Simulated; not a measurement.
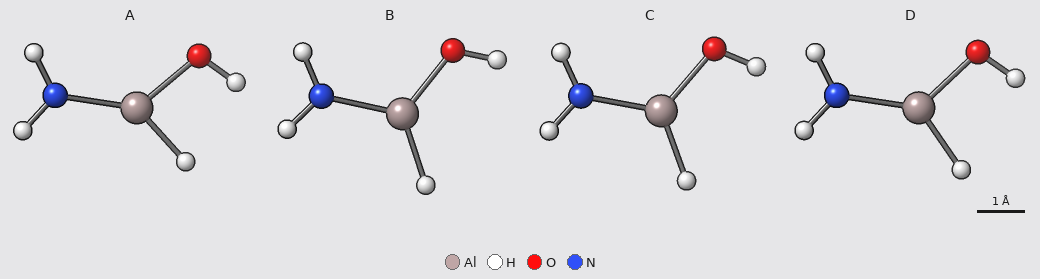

4 geometries from one relaxation of AlNH4O, in shuffled order. The picture is a ball-and-stick view, seen at a tilt.

The run was meant to prepare an end point of a later path (reaction) calculation, from a guessed geometry; whether the relaxed structure still is that end point isn't judged here.

These are results of RKS PBE/6-31G* in the program, not measurements. Set-up: no spin polarisation; force threshold 0.03 eV/Å; at most 50 steps.

Put them in the order of the run, from the start to the converged end.

A, D, C, B. They are steps 0, 1, 3, 7, at +15.2 kcal/mol, +6.67 kcal/mol, +0.83 kcal/mol relative to the last. The energy falls by 15.2 kcal/mol in 7 geometry steps. Largest force component: 1.4 eV/Å at the start, 0.02 eV/Å at the end. An H atom moves most after the best rigid fit: 0.66 Å. Largest moves by element: H 0.66 Å, O 0.18 Å, Al 0.17 Å, N 0.14 Å. Some distances before and after: Al–H 1.550 → 1.599 Å, Al–O 1.743 → 1.731 Å, Al–N 1.777 → 1.784 Å. Among the angles between lasting bonds that change: H–Al–O 87.2° → 123.0°, H–Al–N 140.8° → 120.3°, O–Al–N 131.9° → 116.7°. The run took 15 s on 1 thread of Arm Neoverse V1 (shared host), peak memory 0.12 GiB.
